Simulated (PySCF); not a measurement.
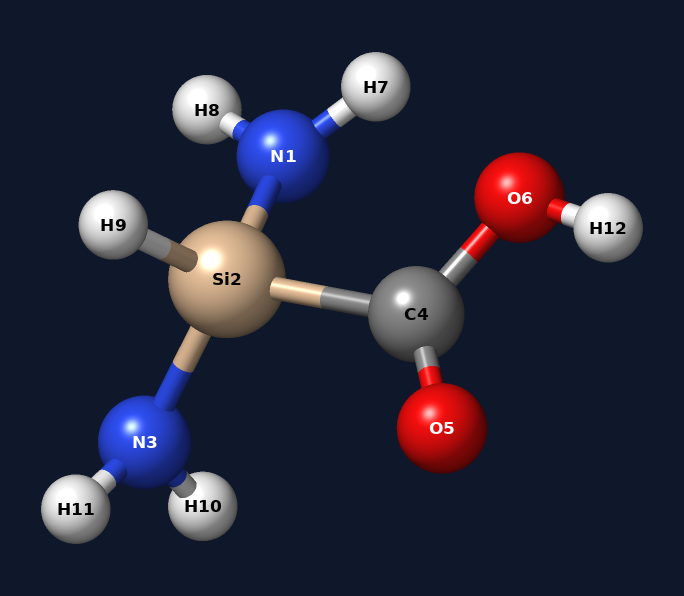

Every bond is drawn as one stick. The computed structure is the end point of a PBE0-D3(BJ)/def2-SVP optimisation. No frequency run is at hand to confirm it as a minimum. Method: PBE0/6-31G (PySCF 2.14.0).

### Which bond has the highest Mayer bond order?

C4–O5, 1.77, at a length of 1.206 Å.

### Which bond has the lowest Mayer bond order?

Si2–C4, 0.66, at 1.931 Å.

List the Mayer bond orders of N1–Si2, N1–H7, N1–H8, Si2–N3, Si2–C4, Si2–H9, N3–H10, N3–H11, C4–O5, C4–O6, O6–H12.

```
  bond  Mayer order  length (Å)
N1–Si2         0.93       1.716
 N1–H7         0.84       1.014
 N1–H8         0.85       1.013
Si2–N3         0.94       1.714
Si2–C4         0.66       1.931
Si2–H9         0.88       1.497
N3–H10         0.85       1.014
N3–H11         0.85       1.013
 C4–O5         1.77       1.206
 C4–O6         0.94       1.349
O6–H12         0.77       0.974
```

Cost: the PBE0/6-31G NMR shielding run behind this (12 atoms in its input) took 5.7 s of wall time on one thread of Arm Neoverse V2, with a peak memory of 0.45 GiB. The host was shared, so the time is rough.
